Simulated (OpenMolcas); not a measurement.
**Single-point calculation, with input and output: C₆H₅NiO (part 1 of 2)**

- system: C₆H₅NiO (NiCp(CO)), multiplicity 2, SMILES [O+]#[C-]->[Ni+]1234<-[cH]5[cH]->1[cH]->2[cH-]->3[cH]->45
- method: NEVPT2/ANO-RCC-VDZ, DKH2 (OpenMolcas 26.06)

The geometry comes from this level: GFN2-xTB.

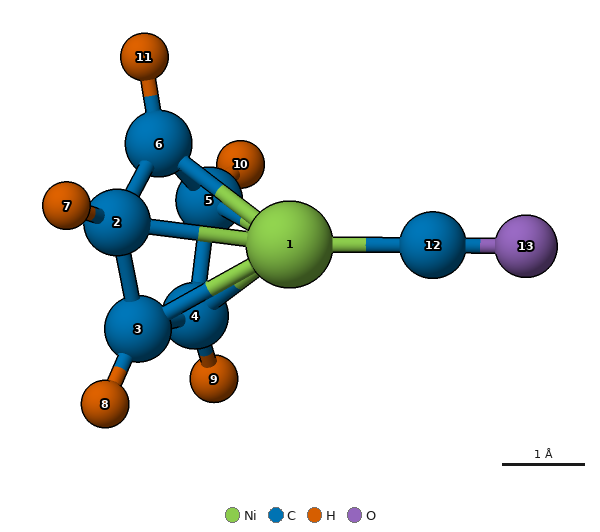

The structure (ball-and-stick view, seen at an oblique angle; atoms are numbered from 1 in the order of the input). Sticks mark near contacts. Bond lengths as drawn: C–C 1.40 to 1.44 Å, C–H 1.08 Å, C–Ni 1.76 to 2.18 Å and C–O 1.14 Å.

### Key numbers

```tsv
quantity	value
outcome	converged
total energy	−1825.137992 hartree
basis functions	100
hardware	1 thread of Arm Neoverse V2, 24 GiB of memory available, shared host
wall time	11 s
peak memory	0.16 GiB
```

### Input
```
&GATEWAY
  COORD
  struct.xyz
  BASIS
  ANO-RCC-VDZ
  GROUP
  NoSym
  RICD

&SEWARD

&RASSCF
  FILEORB
  $CurrDir/step2.RasOrb
  SPIN
  2
  NACTEL
  9 0 0
  INACTIVE
  34
  RAS2
  5
  ORBLISTING
  Nothing
  ORBAPPEAR
  Compact

&CASPT2
  SC-NEVPT2
```

### File struct.xyz
```
13

Ni     0.290030     0.156610    -1.077310
C      1.036230     0.687420     0.852930
C      1.017940    -0.741840     0.758360
C     -0.314140    -1.143070     0.571020
C     -1.134320     0.044500     0.554640
C     -0.293910     1.165140     0.760810
H      1.900390     1.281120     1.114240
H      1.858480    -1.391180     0.947790
H     -0.688280    -2.153920     0.589260
H     -2.212890     0.052340     0.557360
H     -0.620780     2.174780     0.950870
C     -0.236550    -0.003570    -2.751330
O     -0.602210    -0.128320    -3.828630
```

Command:
```bash
export MOLCAS_MEM=1860
pymolcas step8.input > step8.log
```

### Output
```
--- Start Module: gateway ---

                                              &GATEWAY

                       available to each process: 1.9 GB of memory, 1 thread

++    Symmetry information:
      ---------------------

                    Character Table for C1

                             E
                    a        1  x, y, xy, Rz, z, xz, Ry, yz, Rx, I
--

++    Basis set information:
      ----------------------

      Basis set label: NI.ANO-RCC...5S4P2D.

      Electronic valence basis set:
      ------------------
      Associated Effective Charge  28.000000 au
      Associated Actual Charge     28.000000 au
      Nuclear Model: Point charge

      Shell  nPrim  nBasis  Cartesian Spherical Contaminant
         s      21       5        X
         p      15       4        X
         d      10       2                 X

      Basis set label: C.ANO-RCC...3S2P.

      Electronic valence basis set:
      ------------------
      Associated Effective Charge   6.000000 au
      Associated Actual Charge      6.000000 au
      Nuclear Model: Point charge

      Shell  nPrim  nBasis  Cartesian Spherical Contaminant
         s      14       3        X
         p       9       2        X

      Basis set label: H.ANO-RCC...2S.

      Electronic valence basis set:
      ------------------
      Associated Effective Charge   1.000000 au
      Associated Actual Charge      1.000000 au
      Nuclear Model: Point charge

      Shell  nPrim  nBasis  Cartesian Spherical Contaminant
         s       8       2        X

      Basis set label: C.ANO-RCC...3S2P.

      Electronic valence basis set:
      ------------------
      Associated Effective Charge   6.000000 au
      Associated Actual Charge      6.000000 au
      Nuclear Model: Point charge

      Shell  nPrim  nBasis  Cartesian Spherical Contaminant
         s      14       3        X
         p       9       2        X

      Basis set label: O.ANO-RCC...3S2P.

      Electronic valence basis set:
      ------------------
      Associated Effective Charge   8.000000 au
      Associated Actual Charge      8.000000 au
      Nuclear Model: Point charge

      Shell  nPrim  nBasis  Cartesian Spherical Contaminant
         s      14       3        X
         p       9       2        X
--

++    Molecular structure info:
      -------------------------

                    ************************************************
                    **** Cartesian Coordinates / bohr, angstrom ****
                    ************************************************

     Center  Label                x              y              z                     x              y              z
        1      NI1              0.548077       0.295950      -2.035821              0.290030       0.156610      -1.077310
        2      C2               1.958191       1.299036       1.611804              1.036230       0.687420       0.852930
        3      C3               1.923628      -1.401874       1.433093              1.017940      -0.741840       0.758360
        4      C4              -0.593639      -2.160089       1.079071             -0.314140      -1.143070       0.571020
        5      C5              -2.143554       0.084093       1.048118             -1.134320       0.044500       0.554640
        6      C6              -0.555409       2.201795       1.437723             -0.293910       1.165140       0.760810
        7      H7               3.591217       2.420966       2.105608              1.900390       1.281120       1.114240
        8      H8               3.512018      -2.628949       1.791064              1.858480      -1.391180       0.947790
        9      H9              -1.300661      -4.070319       1.113540             -0.688280      -2.153920       0.589260
       10      H10             -4.181756       0.098908       1.053258             -2.212890       0.052340       0.557360
       11      H11             -1.173104       4.109739       1.796884             -0.620780       2.174780       0.950870
       12      C12             -0.447015      -0.006746      -5.199260             -0.236550      -0.003570      -2.751330
       13      O13             -1.138012      -0.242490      -7.235062             -0.602210      -0.128320      -3.828630

                    ***************************************
                    *    InterNuclear Distances / bohr    *
                    ***************************************

               1 NI1           2 C2            3 C3            4 C4            5 C5            6 C6
    1 NI1      0.000000
    2 C2       4.037297        0.000000
    3 C3       4.099769        2.707037        0.000000
    4 C4       4.127735        4.331418        2.652706        0.000000
    5 C5       4.098834        4.314874        4.347214        2.727554        0.000000
    6 C6       4.112838        2.676465        4.374024        4.376772        2.675567        0.000000
    7 H7       5.561279        2.041897        4.224599        6.289106        6.282265        4.205783
    8 H8       5.655531        4.227952        2.038833        4.193230        6.316491        6.324944
    9 H9       5.692153        6.300662        4.197469        2.037166        4.239562        6.324548
   10 H10      5.652659        6.281021        6.298598        4.240085        2.038262        4.209553
   11 H11      5.674247        4.211807        6.332454        6.337332        4.208117        2.037349
   12 C12      3.330042        7.340346        7.180142        6.638963        6.474274        6.995638
   13 O13      5.492260        9.498938        9.265782        8.549757        8.350380        9.029460

               7 H7            8 H8            9 H9           10 H10          11 H11          12 C12
    7 H7       0.000000
    8 H8       5.060321        0.000000
    9 H9       8.188495        5.069365        0.000000
   10 H10      8.180373        8.196324        5.068215        0.000000
   11 H11      5.064190        8.207333        8.209541        5.068701        0.000000
   12 C12      8.692652        8.450711        7.555976        7.283779        8.149766        0.000000
   13 O13     10.803135       10.430192        9.185744        8.836129       10.025925        2.162763

              13 O13
   13 O13      0.000000

                    *******************************************
                    *    InterNuclear Distances / angstrom    *
                    *******************************************

               1 NI1           2 C2            3 C3            4 C4            5 C5            6 C6
    1 NI1      0.000000
    2 C2       2.136446        0.000000
    3 C3       2.169504        1.432502        0.000000
    4 C4       2.184303        2.292088        1.403752        0.000000
    5 C5       2.169010        2.283333        2.300447        1.443359        0.000000
    6 C6       2.176420        1.416324        2.314634        2.316088        1.415849        0.000000
    7 H7       2.942902        1.080525        2.235562        3.328052        3.324432        2.225605
    8 H8       2.992778        2.237336        1.078904        2.218962        3.342543        3.347016
    9 H9       3.012158        3.334167        2.221205        1.078022        2.243480        3.346807
   10 H10      2.991258        3.323773        3.333074        2.243756        1.078602        2.227600
   11 H11      3.002682        2.228792        3.350990        3.353572        2.226840        1.078119
   12 C12      1.762182        3.884344        3.799567        3.513188        3.426038        3.701932
   13 O13      2.906379        5.026621        4.903241        4.524337        4.418831        4.778185

               7 H7            8 H8            9 H9           10 H10          11 H11          12 C12
    7 H7       0.000000
    8 H8       2.677807        0.000000
    9 H9       4.333165        2.682593        0.000000
   10 H10      4.328867        4.337308        2.681984        0.000000
   11 H11      2.679854        4.343134        4.344302        2.682241        0.000000
   12 C12      4.599954        4.471924        3.998451        3.854410        4.312670        0.000000
   13 O13      5.716773        5.519420        4.860886        4.675878        5.305491        1.144485

              13 O13
   13 O13      0.000000

                    **************************************
                    *    Valence Bond Angles / degree    *
                    **************************************
                          Atom centers                 Phi
                      3 C3       2 C2       6 C6       108.68
                      3 C3       2 C2       7 H7       125.06
                      6 C6       2 C2       7 H7       125.56
                      2 C2       3 C3       4 C4       107.82
                      2 C2       3 C3       8 H8       125.38
                      4 C4       3 C3       8 H8       126.21
                      3 C3       4 C4       5 C5       107.79
                      3 C3       4 C4       9 H9       126.52
                      5 C5       4 C4       9 H9       125.06
                      4 C4       5 C5       6 C6       108.20
                      4 C4       5 C5      10 H10      125.04
                      6 C6       5 C5      10 H10      125.98
                      2 C2       6 C6       5 C5       107.45
                      2 C2       6 C6      11 H11      126.10
                      5 C5       6 C6      11 H11      125.94

           ***************************************************************
           *              Valence Dihedral Angles / degree               *
           ***************************************************************
                    Atom centers                       Phi1     Phi2     Theta
           6 C6       2 C2       3 C3       8 H8        108.68   125.38  -170.00
           7 H7       2 C2       3 C3       8 H8        125.06   125.38     0.78
           3 C3       2 C2       6 C6       5 C5        108.68   107.45    -2.34
           3 C3       2 C2       6 C6      11 H11       108.68   126.10   169.84
           7 H7       2 C2       6 C6      11 H11       125.56   126.10    -0.88
           4 C4       3 C3       2 C2       6 C6        107.82   108.68     1.62
           4 C4       3 C3       2 C2       7 H7        107.82   125.06   172.39
           2 C2       3 C3       4 C4       5 C5        107.82   107.79    -0.26
           2 C2       3 C3       4 C4       9 H9        107.82   126.52  -171.52
           8 H8       3 C3       4 C4       9 H9        126.21   126.52    -0.00
           5 C5       4 C4       3 C3       8 H8        107.79   126.21   171.26
           3 C3       4 C4       5 C5       6 C6        107.79   108.20    -1.19
           3 C3       4 C4       5 C5      10 H10       107.79   125.04  -171.52
           9 H9       4 C4       5 C5      10 H10       125.06   125.04    -0.10
           6 C6       5 C5       4 C4       9 H9        108.20   125.06   170.24
           4 C4       5 C5       6 C6      11 H11       108.20   125.94  -170.02
          10 H10      5 C5       6 C6      11 H11       125.98   125.94     0.20
           5 C5       6 C6       2 C2       7 H7        107.45   125.56  -173.06
           2 C2       6 C6       5 C5       4 C4        107.45   108.20     2.17
           2 C2       6 C6       5 C5      10 H10       107.45   125.98   172.39
--

            Nuclear Potential Energy            552.56218146 au

--- Stop Module: gateway /rc=_RC_ALL_IS_WELL_ ---
--- Module gateway spent 1 second ---

--- Start Module: seward ---

                                              &SEWARD

                       available to each process: 1.9 GB of memory, 1 thread

               SEWARD will generate:
                  Multipole Moment integrals up to order  2
                  Kinetic Energy integrals
                  Nuclear Attraction integrals (point charge)
                  One-Electron Hamiltonian integrals
                  Velocity integrals
                  Relativistic Douglas-Kroll-Hess integrals:
                    - Parametrization         : EXP
                    - DKH order of Hamiltonian: 2
                    - DKH order of Properties : 0
                         - multipole moment operators
                         - electric potential operators
                         - contact operators
                  Orbital angular momentum around (  0.1040   0.0887  -1.3832 )
                  Velocity quadrupole around (  0.1040   0.0887  -1.3832 )
                  Atomic mean-field integrals
                  RI decomposed two-electron repulsion integrals stored Cholesky style
                   - acCD auxiliary basis
                   - CD Threshold:   1.00E-04

                   Integrals are discarded if absolute value <: 1.00E-14
                   Integral cutoff threshold is set to       <: 1.00E-16

            Nuclear Potential Energy            552.56218146 au

      Basis set specifications :
      Symmetry species         a
      Basis functions          100

--- Stop Module: seward /rc=_RC_ALL_IS_WELL_ ---
--- Module seward spent 2 seconds ---

--- Start Module: rasscf ---

                                              &RASSCF

                       available to each process: 1.9 GB of memory, 1 thread

      Header of the ONEINT file:
      --------------------------

      OrdInt status: non-squared

      Cartesian coordinates in angstrom:
      -----------------------------------------------------
      No.  Label        X            Y            Z
      -----------------------------------------------------
       1   NI1        0.29003000   0.15661000  -1.07731000
       2   C2         1.03623000   0.68742000   0.85293000
       3   C3         1.01794000  -0.74184000   0.75836000
       4   C4        -0.31414000  -1.14307000   0.57102000
       5   C5        -1.13432000   0.04450000   0.55464000
       6   C6        -0.29391000   1.16514000   0.76081000
       7   H7         1.90039000   1.28112000   1.11424000
       8   H8         1.85848000  -1.39118000   0.94779000
       9   H9        -0.68828000  -2.15392000   0.58926000
      10   H10       -2.21289000   0.05234000   0.55736000
      11   H11       -0.62078000   2.17478000   0.95087000
      12   C12       -0.23655000  -0.00357000  -2.75133000
      13   O13       -0.60221000  -0.12832000  -3.82863000
      -----------------------------------------------------
      Nuclear repulsion energy =  552.56218146

++    Wave function specifications:
      -----------------------------

      Number of closed shell electrons          68
      Number of electrons in active shells       9
      Max number of holes in RAS1 space          0
      Max nr of electrons in RAS3 space          0
      Number of inactive orbitals               34
      Number of active orbitals                  5
      Number of secondary orbitals              61
      Spin quantum number                      0.5
      State symmetry                             1
--
```
